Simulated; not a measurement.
# Ligand exchange: GeH(SH)3 + C3H4S → Ge(SH)4 + C3H4

Species: GeH(SH)3, singlet; C3H4S (2-propyne-1-thiol) `C#CCS`, singlet; Ge(SH)4, singlet; C3H4 (propyne) `C#CC`, singlet. The partners trade H for SH: Ge–H and C–SH bonds give way to Ge–SH and C–H.

Shapes, held fixed at every level: PBE0-D4/def2-TZVP. Flexible molecules stand in one conformer, not always the lowest. Programs: an electronic-structure code. The zero-point and thermal change to 298 K, harmonic and unscaled (PBE0-D4/def2-TZVP), is +6.1 kJ/mol.

| level | kind | ΔH(298 K) (kJ/mol) | less CCSD(T)/def2-TZVPP |
| --- | --- | --- | --- |
| HF/def2-SVP | Hartree–Fock | -112.6 | +1.7 |
| BHLYP-D4/def2-TZVPP | global hybrid | -119.7 | -5.4 |
| r2SCAN0-D4/def2-TZVPP | global hybrid | -119.3 | -5.0 |
| wB97M-V/def2-TZVPP | range-separated hybrid | -114.2 | +0.1 |
| CCSD/def2-SVP | coupled cluster or CI | -111.4 | +2.9 |
| CCSD/def2-TZVPP | coupled cluster or CI | -112.7 | +1.6 |
| CCSD(T)/def2-TZVPP | coupled cluster or CI | -114.3 | 0.0 |

The highest level, CCSD(T)/def2-TZVPP, gives ΔH(298 K) = -114.3 kJ/mol; the levels span -119.7 to -111.4. The column of differences is taken from that level and isn't an error. No measured value is set beside it here. Relativity is left out for Ge unless named. Correlated rows may include outer-core shells of Ge, which these sets cover unevenly.

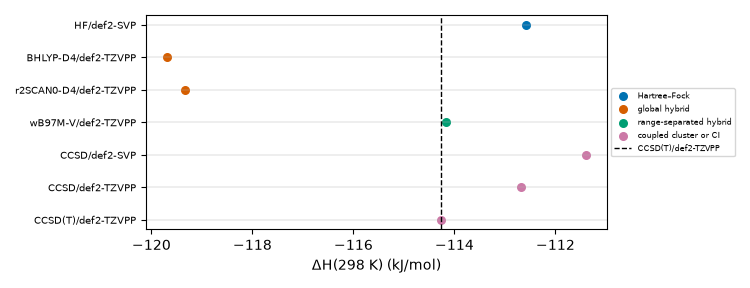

The values of the table, level by level.

Time and hardware: 24 timed runs behind this (inputs of 7 to 9 atoms) took 0.45 s to 2.6 min of wall time each (median 5.3 s), on 2 to 4 threads of various AMD EPYC and Arm Neoverse processors, plus one NVIDIA H100 GPU for 7 of the runs. The hosts and some GPUs were shared, and the program was a development build.
